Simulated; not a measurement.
# SnH5ClO: molecular dynamics (part 1 of 4)

- system: SnH5ClO
- method: RHF/def2-SVP

It belongs to a series of runs on one base structure; here: dynamics from the highest image of the converged band. Figures and captions count atoms from 1; the log counts them from 0 in places.

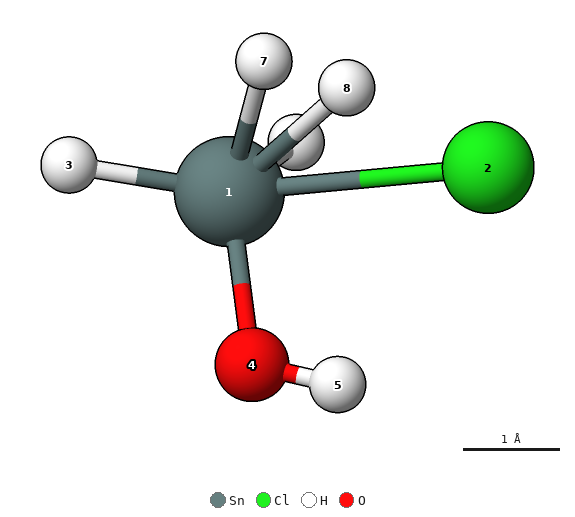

Figure 1. The starting structure (ball-and-stick view, seen at a tilt; atoms are numbered from 1 in the order of the input). Sticks mark near contacts.

### The input
```yaml
crystal:
  periodic: [false, false, false]
  atoms:
    - { symbol: Sn, position_ang: [0.237582, 0.166437, -0.27347] }
    - { symbol: Cl, position_ang: [-1.045458, 0.811152, 2.267841] }
    - { symbol: H, position_ang: [1.495901, 0.446327, -1.38529] }
    - { symbol: O, position_ang: [-1.21182, 1.268126, -0.930831] }
    - { symbol: H, position_ang: [-1.880506, 1.450571, -0.283119] }
    - { symbol: H, position_ang: [-0.004368, -1.435339, 0.184028] }
    - { symbol: H, position_ang: [1.283614, 1.055145, 1.130874] }
    - { symbol: H, position_ang: [0.547556, 1.054079, 1.659367] }
basis:
  gaussian: { orbitals: def2-SVP }
hamiltonian:
  xc: hf
md:
  timestep: 0.5
  n_steps: 200
  ensemble: nve
  temperature: 100.0
  initial_velocities: maxwell_boltzmann
  seed: 9937
```

Run on 1 thread of Arm Neoverse V2, 24 GiB of memory available, shared host.

Launched with:
```bash
dft run input.yaml --threads 1 --pin off --max-ram 2048MiB --backend cpu --events-out ev --progress --plain --runs-dir out
```

### Log
```
Engine: dft, aarch64-unknown-linux-gnu
Functional definition: HF
  exchange = exact_x
  correlation = 0
953 factors; integrals over basis functions are off by at most 3.5e-4 eV
mean field evaluation 1: about -20414.1527 eV, gradient 3.8e1 eV
mean field evaluation 2: about -20414.2448 eV, gradient 3.8e1 eV
mean field evaluation 4: about -20417.5107 eV, gradient 2.7e0 eV
mean field evaluation 8: about -20417.5461 eV, gradient 1.8e-4 eV
mean field -20417.54613869 eV, -750.3309810871 hartree, gradient 3.6e-5 eV, S^2 0.000000; 0 other end points of the search recorded, 0 dependent functions left out
the calculation of the forces begins
reference -20417.54613869 eV, -750.3309810871 hartree; 26, 26 occupied and 57, 57 virtual orbitals, 953 factors
md step     0: t =     0.00 fs  T =   100.0 K  F+E_penalty+E_count = -20417.54613869 eV  E_kin = 0.077556 eV  conserved = -20417.46858269 eV  (35 SCF iters)
these checks for a lower state are left out or cut short: starts, cluster_reference, orbital_swaps, neighbouring_geometries, increment
953 factors; integrals over basis functions are off by at most 3.5e-4 eV
mean field evaluation 16: about -20417.5453 eV, gradient 7.9e-3 eV
mean field -20417.54527375 eV, -750.3309493010 hartree, gradient 8.6e-6 eV, S^2 0.000000; 0 other end points of the search recorded, 0 dependent functions left out
the calculation of the forces begins
reference -20417.54527375 eV, -750.3309493010 hartree; 26, 26 occupied and 57, 57 virtual orbitals, 953 factors
md step     1: t =     0.50 fs  T =    98.9 K  F+E_penalty+E_count = -20417.54527375 eV  E_kin = 0.076703 eV  conserved = -20417.46857111 eV  (38 SCF iters)
[... from here on the SCF iterations and repeated set-up lines of each step are left out, up to the last step ...]
md step     2: t =     1.00 fs  T =    95.8 K  F+E_penalty+E_count = -20417.54284698 eV  E_kin = 0.074307 eV  conserved = -20417.46854018 eV  (38 SCF iters)
md step     3: t =     1.50 fs  T =    91.3 K  F+E_penalty+E_count = -20417.53934305 eV  E_kin = 0.070844 eV  conserved = -20417.46849866 eV  (37 SCF iters)
md step     4: t =     2.00 fs  T =    86.3 K  F+E_penalty+E_count = -20417.53541181 eV  E_kin = 0.066954 eV  conserved = -20417.46845795 eV  (38 SCF iters)
md step     5: t =     2.50 fs  T =    81.6 K  F+E_penalty+E_count = -20417.53169123 eV  E_kin = 0.063264 eV  conserved = -20417.46842673 eV  (37 SCF iters)
md step     6: t =     3.00 fs  T =    77.7 K  F+E_penalty+E_count = -20417.52866752 eV  E_kin = 0.060259 eV  conserved = -20417.46840848 eV  (37 SCF iters)
md step     7: t =     3.50 fs  T =    75.1 K  F+E_penalty+E_count = -20417.52662217 eV  E_kin = 0.058222 eV  conserved = -20417.46840028 eV  (38 SCF iters)
md step     8: t =     4.00 fs  T =    73.9 K  F+E_penalty+E_count = -20417.52567844 eV  E_kin = 0.057283 eV  conserved = -20417.46839505 eV  (38 SCF iters)
md step     9: t =     4.50 fs  T =    74.2 K  F+E_penalty+E_count = -20417.52591300 eV  E_kin = 0.057527 eV  conserved = -20417.46838577 eV  (37 SCF iters)
md step    10: t =     5.00 fs  T =    76.2 K  F+E_penalty+E_count = -20417.52746717 eV  E_kin = 0.059098 eV  conserved = -20417.46836896 eV  (38 SCF iters)
md step    11: t =     5.50 fs  T =    80.3 K  F+E_penalty+E_count = -20417.53059848 eV  E_kin = 0.062252 eV  conserved = -20417.46834676 eV  (38 SCF iters)
md step    12: t =     6.00 fs  T =    86.8 K  F+E_penalty+E_count = -20417.53565012 eV  E_kin = 0.067326 eV  conserved = -20417.46832382 eV  (37 SCF iters)
md step    13: t =     6.50 fs  T =    96.3 K  F+E_penalty+E_count = -20417.54298313 eV  E_kin = 0.074681 eV  conserved = -20417.46830231 eV  (37 SCF iters)
md step    14: t =     7.00 fs  T =   109.2 K  F+E_penalty+E_count = -20417.55295079 eV  E_kin = 0.084674 eV  conserved = -20417.46827675 eV  (37 SCF iters)
md step    15: t =     7.50 fs  T =   126.0 K  F+E_penalty+E_count = -20417.56598171 eV  E_kin = 0.097746 eV  conserved = -20417.46823611 eV  (38 SCF iters)
md step    16: t =     8.00 fs  T =   147.7 K  F+E_penalty+E_count = -20417.58275587 eV  E_kin = 0.114587 eV  conserved = -20417.46816857 eV  (38 SCF iters)
md step    17: t =     8.50 fs  T =   175.8 K  F+E_penalty+E_count = -20417.60439090 eV  E_kin = 0.136321 eV  conserved = -20417.46807013 eV  (38 SCF iters)
md step    18: t =     9.00 fs  T =   212.2 K  F+E_penalty+E_count = -20417.63251773 eV  E_kin = 0.164567 eV  conserved = -20417.46795117 eV  (57 SCF iters)
md step    19: t =     9.50 fs  T =   259.6 K  F+E_penalty+E_count = -20417.66914409 eV  E_kin = 0.201302 eV  conserved = -20417.46784239 eV  (36 SCF iters)
md step    20: t =    10.00 fs  T =   320.3 K  F+E_penalty+E_count = -20417.71622135 eV  E_kin = 0.248419 eV  conserved = -20417.46780217 eV  (36 SCF iters)
md step    21: t =    10.50 fs  T =   395.7 K  F+E_penalty+E_count = -20417.77481835 eV  E_kin = 0.306892 eV  conserved = -20417.46792594 eV  (33 SCF iters)
md step    22: t =    11.00 fs  T =   484.1 K  F+E_penalty+E_count = -20417.84378825 eV  E_kin = 0.375439 eV  conserved = -20417.46834953 eV  (33 SCF iters)
md step    23: t =    11.50 fs  T =   578.6 K  F+E_penalty+E_count = -20417.91792712 eV  E_kin = 0.448709 eV  conserved = -20417.46921768 eV  (33 SCF iters)
md step    24: t =    12.00 fs  T =   664.8 K  F+E_penalty+E_count = -20417.98614154 eV  E_kin = 0.515566 eV  conserved = -20417.47057597 eV  (33 SCF iters)
md step    25: t =    12.50 fs  T =   720.9 K  F+E_penalty+E_count = -20418.03127634 eV  E_kin = 0.559120 eV  conserved = -20417.47215651 eV  (33 SCF iters)
md step    26: t =    13.00 fs  T =   724.0 K  F+E_penalty+E_count = -20418.03464089 eV  E_kin = 0.561474 eV  conserved = -20417.47316713 eV  (32 SCF iters)
md step    27: t =    13.50 fs  T =   664.5 K  F+E_penalty+E_count = -20417.98780727 eV  E_kin = 0.515337 eV  conserved = -20417.47247046 eV  (33 SCF iters)
md step    28: t =    14.00 fs  T =   565.4 K  F+E_penalty+E_count = -20417.90814445 eV  E_kin = 0.438533 eV  conserved = -20417.46961183 eV  (33 SCF iters)
md step    29: t =    14.50 fs  T =   485.8 K  F+E_penalty+E_count = -20417.84291281 eV  E_kin = 0.376762 eV  conserved = -20417.46615130 eV  (33 SCF iters)
md step    30: t =    15.00 fs  T =   489.7 K  F+E_penalty+E_count = -20417.84485215 eV  E_kin = 0.379814 eV  conserved = -20417.46503777 eV  (33 SCF iters)
md step    31: t =    15.50 fs  T =   597.1 K  F+E_penalty+E_count = -20417.93049930 eV  E_kin = 0.463088 eV  conserved = -20417.46741120 eV  (33 SCF iters)
md step    32: t =    16.00 fs  T =   765.3 K  F+E_penalty+E_count = -20418.06466489 eV  E_kin = 0.593519 eV  conserved = -20417.47114604 eV  (33 SCF iters)
md step    33: t =    16.50 fs  T =   923.9 K  F+E_penalty+E_count = -20418.19003994 eV  E_kin = 0.716535 eV  conserved = -20417.47350451 eV  (33 SCF iters)
md step    34: t =    17.00 fs  T =  1023.0 K  F+E_penalty+E_count = -20418.26705654 eV  E_kin = 0.793387 eV  conserved = -20417.47366938 eV  (33 SCF iters)
md step    35: t =    17.50 fs  T =  1051.9 K  F+E_penalty+E_count = -20418.28820836 eV  E_kin = 0.815779 eV  conserved = -20417.47242983 eV  (32 SCF iters)
md step    36: t =    18.00 fs  T =  1028.4 K  F+E_penalty+E_count = -20418.26843647 eV  E_kin = 0.797601 eV  conserved = -20417.47083543 eV  (33 SCF iters)
md step    37: t =    18.50 fs  T =   980.5 K  F+E_penalty+E_count = -20418.22992853 eV  E_kin = 0.760416 eV  conserved = -20417.46951227 eV  (34 SCF iters)
md step    38: t =    19.00 fs  T =   932.9 K  F+E_penalty+E_count = -20418.19217148 eV  E_kin = 0.723524 eV  conserved = -20417.46864700 eV  (34 SCF iters)
md step    39: t =    19.50 fs  T =   902.9 K  F+E_penalty+E_count = -20418.16841081 eV  E_kin = 0.700226 eV  conserved = -20417.46818438 eV  (34 SCF iters)
md step    40: t =    20.00 fs  T =   899.9 K  F+E_penalty+E_count = -20418.16595870 eV  E_kin = 0.697962 eV  conserved = -20417.46799655 eV  (34 SCF iters)
md step    41: t =    20.50 fs  T =   928.2 K  F+E_penalty+E_count = -20418.18782432 eV  E_kin = 0.719839 eV  conserved = -20417.46798513 eV  (35 SCF iters)
md step    42: t =    21.00 fs  T =   987.6 K  F+E_penalty+E_count = -20418.23409061 eV  E_kin = 0.765970 eV  conserved = -20417.46812083 eV  (34 SCF iters)
md step    43: t =    21.50 fs  T =  1075.2 K  F+E_penalty+E_count = -20418.30234330 eV  E_kin = 0.833894 eV  conserved = -20417.46844959 eV  (34 SCF iters)
md step    44: t =    22.00 fs  T =  1183.6 K  F+E_penalty+E_count = -20418.38704693 eV  E_kin = 0.917978 eV  conserved = -20417.46906886 eV  (34 SCF iters)
md step    45: t =    22.50 fs  T =  1299.9 K  F+E_penalty+E_count = -20418.47823541 eV  E_kin = 1.008160 eV  conserved = -20417.47007495 eV  (34 SCF iters)
md step    46: t =    23.00 fs  T =  1404.0 K  F+E_penalty+E_count = -20418.56036749 eV  E_kin = 1.088903 eV  conserved = -20417.47146492 eV  (33 SCF iters)
md step    47: t =    23.50 fs  T =  1469.8 K  F+E_penalty+E_count = -20418.61287816 eV  E_kin = 1.139900 eV  conserved = -20417.47297825 eV  (33 SCF iters)
md step    48: t =    24.00 fs  T =  1470.9 K  F+E_penalty+E_count = -20418.61473492 eV  E_kin = 1.140806 eV  conserved = -20417.47392874 eV  (33 SCF iters)
md step    49: t =    24.50 fs  T =  1394.9 K  F+E_penalty+E_count = -20418.55508743 eV  E_kin = 1.081806 eV  conserved = -20417.47328182 eV  (33 SCF iters)
md step    50: t =    25.00 fs  T =  1260.5 K  F+E_penalty+E_count = -20418.44799704 eV  E_kin = 0.977584 eV  conserved = -20417.47041317 eV  (33 SCF iters)
md step    51: t =    25.50 fs  T =  1125.7 K  F+E_penalty+E_count = -20418.33950352 eV  E_kin = 0.873072 eV  conserved = -20417.46643160 eV  (33 SCF iters)
md step    52: t =    26.00 fs  T =  1064.0 K  F+E_penalty+E_count = -20418.28941233 eV  E_kin = 0.825174 eV  conserved = -20417.46423814 eV  (33 SCF iters)
md step    53: t =    26.50 fs  T =  1114.0 K  F+E_penalty+E_count = -20418.32976089 eV  E_kin = 0.863978 eV  conserved = -20417.46578295 eV  (55 SCF iters)
md step    54: t =    27.00 fs  T =  1248.6 K  F+E_penalty+E_count = -20418.43803337 eV  E_kin = 0.968368 eV  conserved = -20417.46966576 eV  (33 SCF iters)
md step    55: t =    27.50 fs  T =  1397.0 K  F+E_penalty+E_count = -20418.55637832 eV  E_kin = 1.083480 eV  conserved = -20417.47289839 eV  (33 SCF iters)
md step    56: t =    28.00 fs  T =  1495.7 K  F+E_penalty+E_count = -20418.63396036 eV  E_kin = 1.159999 eV  conserved = -20417.47396093 eV  (33 SCF iters)
md step    57: t =    28.50 fs  T =  1518.3 K  F+E_penalty+E_count = -20418.65074693 eV  E_kin = 1.177497 eV  conserved = -20417.47324997 eV  (33 SCF iters)
md step    58: t =    29.00 fs  T =  1472.7 K  F+E_penalty+E_count = -20418.61397557 eV  E_kin = 1.142176 eV  conserved = -20417.47179942 eV  (33 SCF iters)
md step    59: t =    29.50 fs  T =  1384.0 K  F+E_penalty+E_count = -20418.54372377 eV  E_kin = 1.073351 eV  conserved = -20417.47037297 eV  (34 SCF iters)
md step    60: t =    30.00 fs  T =  1279.0 K  F+E_penalty+E_count = -20418.46122298 eV  E_kin = 0.991930 eV  conserved = -20417.46929333 eV  (34 SCF iters)
md step    61: t =    30.50 fs  T =  1179.5 K  F+E_penalty+E_count = -20418.38335039 eV  E_kin = 0.914757 eV  conserved = -20417.46859351 eV  (34 SCF iters)
md step    62: t =    31.00 fs  T =  1100.4 K  F+E_penalty+E_count = -20418.32158264 eV  E_kin = 0.853401 eV  conserved = -20417.46818127 eV  (34 SCF iters)
md step    63: t =    31.50 fs  T =  1051.0 K  F+E_penalty+E_count = -20418.28303470 eV  E_kin = 0.815085 eV  conserved = -20417.46794948 eV  (35 SCF iters)
md step    64: t =    32.00 fs  T =  1036.7 K  F+E_penalty+E_count = -20418.27188284 eV  E_kin = 0.804044 eV  conserved = -20417.46783889 eV  (34 SCF iters)
md step    65: t =    32.50 fs  T =  1060.2 K  F+E_penalty+E_count = -20418.29014488 eV  E_kin = 0.822269 eV  conserved = -20417.46787634 eV  (33 SCF iters)
md step    66: t =    33.00 fs  T =  1120.6 K  F+E_penalty+E_count = -20418.33724574 eV  E_kin = 0.869067 eV  conserved = -20417.46817844 eV  (34 SCF iters)
md step    67: t =    33.50 fs  T =  1211.3 K  F+E_penalty+E_count = -20418.40831529 eV  E_kin = 0.939401 eV  conserved = -20417.46891393 eV  (34 SCF iters)
md step    68: t =    34.00 fs  T =  1317.4 K  F+E_penalty+E_count = -20418.49189335 eV  E_kin = 1.021703 eV  conserved = -20417.47019054 eV  (34 SCF iters)
md step    69: t =    34.50 fs  T =  1414.4 K  F+E_penalty+E_count = -20418.56880397 eV  E_kin = 1.096946 eV  conserved = -20417.47185845 eV  (37 SCF iters)
md step    70: t =    35.00 fs  T =  1472.2 K  F+E_penalty+E_count = -20418.61508001 eV  E_kin = 1.141784 eV  conserved = -20417.47329619 eV  (36 SCF iters)
md step    71: t =    35.50 fs  T =  1467.8 K  F+E_penalty+E_count = -20418.61179059 eV  E_kin = 1.138375 eV  conserved = -20417.47341576 eV  (36 SCF iters)
md step    72: t =    36.00 fs  T =  1404.8 K  F+E_penalty+E_count = -20418.56083090 eV  E_kin = 1.089495 eV  conserved = -20417.47133612 eV  (36 SCF iters)
md step    73: t =    36.50 fs  T =  1325.9 K  F+E_penalty+E_count = -20418.49603622 eV  E_kin = 1.028289 eV  conserved = -20417.46774763 eV  (37 SCF iters)
md step    74: t =    37.00 fs  T =  1296.7 K  F+E_penalty+E_count = -20418.47099644 eV  E_kin = 1.005652 eV  conserved = -20417.46534463 eV  (36 SCF iters)
md step    75: t =    37.50 fs  T =  1358.8 K  F+E_penalty+E_count = -20418.52021219 eV  E_kin = 1.053794 eV  conserved = -20417.46641865 eV  (37 SCF iters)
md step    76: t =    38.00 fs  T =  1492.5 K  F+E_penalty+E_count = -20418.62755040 eV  E_kin = 1.157486 eV  conserved = -20417.47006408 eV  (37 SCF iters)
md step    77: t =    38.50 fs  T =  1631.5 K  F+E_penalty+E_count = -20418.73867213 eV  E_kin = 1.265338 eV  conserved = -20417.47333381 eV  (37 SCF iters)
md step    78: t =    39.00 fs  T =  1712.3 K  F+E_penalty+E_count = -20418.80244442 eV  E_kin = 1.328007 eV  conserved = -20417.47443708 eV  (36 SCF iters)
md step    79: t =    39.50 fs  T =  1708.1 K  F+E_penalty+E_count = -20418.79829598 eV  E_kin = 1.324701 eV  conserved = -20417.47359487 eV  (37 SCF iters)
md step    80: t =    40.00 fs  T =  1629.1 K  F+E_penalty+E_count = -20418.73530664 eV  E_kin = 1.263456 eV  conserved = -20417.47185030 eV  (37 SCF iters)
md step    81: t =    40.50 fs  T =  1505.7 K  F+E_penalty+E_count = -20418.63784077 eV  E_kin = 1.167792 eV  conserved = -20417.47004865 eV  (37 SCF iters)
md step    82: t =    41.00 fs  T =  1372.0 K  F+E_penalty+E_count = -20418.53269179 eV  E_kin = 1.064094 eV  conserved = -20417.46859738 eV  (38 SCF iters)
md step    83: t =    41.50 fs  T =  1256.7 K  F+E_penalty+E_count = -20418.44226892 eV  E_kin = 0.974671 eV  conserved = -20417.46759756 eV  (39 SCF iters)
md step    84: t =    42.00 fs  T =  1180.3 K  F+E_penalty+E_count = -20418.38242397 eV  E_kin = 0.915404 eV  conserved = -20417.46702040 eV  (38 SCF iters)
md step    85: t =    42.50 fs  T =  1154.9 K  F+E_penalty+E_count = -20418.36250290 eV  E_kin = 0.895696 eV  conserved = -20417.46680666 eV  (37 SCF iters)
md step    86: t =    43.00 fs  T =  1185.1 K  F+E_penalty+E_count = -20418.38602897 eV  E_kin = 0.919110 eV  conserved = -20417.46691858 eV  (28 SCF iters)
md step    87: t =    43.50 fs  T =  1268.6 K  F+E_penalty+E_count = -20418.45119843 eV  E_kin = 0.983840 eV  conserved = -20417.46735878 eV  (38 SCF iters)
md step    88: t =    44.00 fs  T =  1396.0 K  F+E_penalty+E_count = -20418.55087085 eV  E_kin = 1.082701 eV  conserved = -20417.46816972 eV  (38 SCF iters)
md step    89: t =    44.50 fs  T =  1550.7 K  F+E_penalty+E_count = -20418.67206505 eV  E_kin = 1.202656 eV  conserved = -20417.46940911 eV  (38 SCF iters)
md step    90: t =    45.00 fs  T =  1707.6 K  F+E_penalty+E_count = -20418.79539523 eV  E_kin = 1.324322 eV  conserved = -20417.47107285 eV  (38 SCF iters)
md step    91: t =    45.50 fs  T =  1834.4 K  F+E_penalty+E_count = -20418.89565144 eV  E_kin = 1.422705 eV  conserved = -20417.47294692 eV  (39 SCF iters)
md step    92: t =    46.00 fs  T =  1897.1 K  F+E_penalty+E_count = -20418.94574666 eV  E_kin = 1.471335 eV  conserved = -20417.47441129 eV  (37 SCF iters)
md step    93: t =    46.50 fs  T =  1872.4 K  F+E_penalty+E_count = -20418.92659692 eV  E_kin = 1.452177 eV  conserved = -20417.47442037 eV  (36 SCF iters)
md step    94: t =    47.00 fs  T =  1766.8 K  F+E_penalty+E_count = -20418.84236212 eV  E_kin = 1.370245 eV  conserved = -20417.47211694 eV  (37 SCF iters)
md step    95: t =    47.50 fs  T =  1628.5 K  F+E_penalty+E_count = -20418.73119991 eV  E_kin = 1.263024 eV  conserved = -20417.46817636 eV  (37 SCF iters)
md step    96: t =    48.00 fs  T =  1531.5 K  F+E_penalty+E_count = -20418.65307530 eV  E_kin = 1.187752 eV  conserved = -20417.46532354 eV  (34 SCF iters)
md step    97: t =    48.50 fs  T =  1526.9 K  F+E_penalty+E_count = -20418.65018524 eV  E_kin = 1.184201 eV  conserved = -20417.46598458 eV  (34 SCF iters)
md step    98: t =    49.00 fs  T =  1604.1 K  F+E_penalty+E_count = -20418.71340757 eV  E_kin = 1.244049 eV  conserved = -20417.46935823 eV  (33 SCF iters)
md step    99: t =    49.50 fs  T =  1702.9 K  F+E_penalty+E_count = -20418.79316096 eV  E_kin = 1.320680 eV  conserved = -20417.47248078 eV  (33 SCF iters)
md step   100: t =    50.00 fs  T =  1763.1 K  F+E_penalty+E_count = -20418.84090477 eV  E_kin = 1.367376 eV  conserved = -20417.47352852 eV  (33 SCF iters)
md step   101: t =    50.50 fs  T =  1759.0 K  F+E_penalty+E_count = -20418.83695941 eV  E_kin = 1.364210 eV  conserved = -20417.47274944 eV  (33 SCF iters)
md step   102: t =    51.00 fs  T =  1699.5 K  F+E_penalty+E_count = -20418.78929345 eV  E_kin = 1.318066 eV  conserved = -20417.47122792 eV  (33 SCF iters)
md step   103: t =    51.50 fs  T =  1610.3 K  F+E_penalty+E_count = -20418.71864563 eV  E_kin = 1.248849 eV  conserved = -20417.46979675 eV  (34 SCF iters)
md step   104: t =    52.00 fs  T =  1517.8 K  F+E_penalty+E_count = -20418.64592951 eV  E_kin = 1.177117 eV  conserved = -20417.46881220 eV  (34 SCF iters)
md step   105: t =    52.50 fs  T =  1441.9 K  F+E_penalty+E_count = -20418.58647051 eV  E_kin = 1.118246 eV  conserved = -20417.46822499 eV  (34 SCF iters)
md step   106: t =    53.00 fs  T =  1394.6 K  F+E_penalty+E_count = -20418.54951304 eV  E_kin = 1.081565 eV  conserved = -20417.46794818 eV  (34 SCF iters)
```

Run time: the run behind this (8 atoms in its input) took 5.6 min on one thread of Arm Neoverse V2. The machine was shared, so the time is rough. The program was a development build.
